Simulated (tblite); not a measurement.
## Nudged elastic band, with input and output: C₅H₃F₂OS (charge −1)

C₅H₃F₂OS, charge −1, SMILES FC(F)c1ccc([S-])o1, computed with GFN2-xTB climbing-image nudged elastic band, gas phase (tblite 0.8.0).

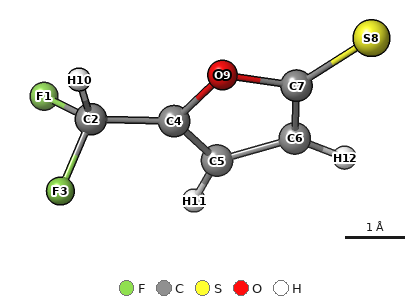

The structure (ball-and-stick view, seen at a tilt; atoms are numbered from 1 in the order of the input). Bond lengths as drawn: C–C 1.37 to 1.46 Å, C–F 1.38 Å, C–H 1.07 to 1.10 Å, C–O 1.37 to 1.38 Å and C–S 1.67 Å.

**The input**
```
{"job": {"kind": "neb", "xc": "GFN2-xTB", "basis": "xTB", "atoms": [4, 3, 1, 2], "turn": 120}, "charge": -1, "multiplicity": 1}
F     -2.526390    -0.450183    -0.944948
C     -1.801762     0.508561    -0.264579
F     -2.557281     0.701808     0.875269
C     -0.416006     0.120497     0.004508
C      0.156595    -0.928965     0.679764
C      1.540949    -0.761421     0.597592
C      1.767256     0.400536    -0.135157
S      3.200705     1.141707    -0.580692
O      0.567335     0.940954    -0.498481
H     -1.855076     1.435877    -0.852286
H     -0.379533    -1.719657     1.171357
H      2.304405    -1.390402     1.009885
```

The first line tells a small driver script what to run in tblite; the rest is the geometry in Å.

Machine: 1 CPU thread, shared host.

Launched with:
```bash
OMP_NUM_THREADS=1 python <driver script> task.json out
```

**Log**
```
image   E - E0 / eV
  0      -0.0000
  1       0.0237
  2       0.0851
  3       0.1582
  4       0.2138
  5       0.2290
  6       0.1992
  7       0.1585
  8       0.1423
```

**Key numbers**

| quantity | value |
| --- | --- |
| outcome | converged |
| forward barrier | 0.229 eV |
| wall time | 10 s |
| peak memory | 0.18 GiB |

Hardware: one thread of Intel Xeon at 2.5 GHz. The machine was shared with other jobs.
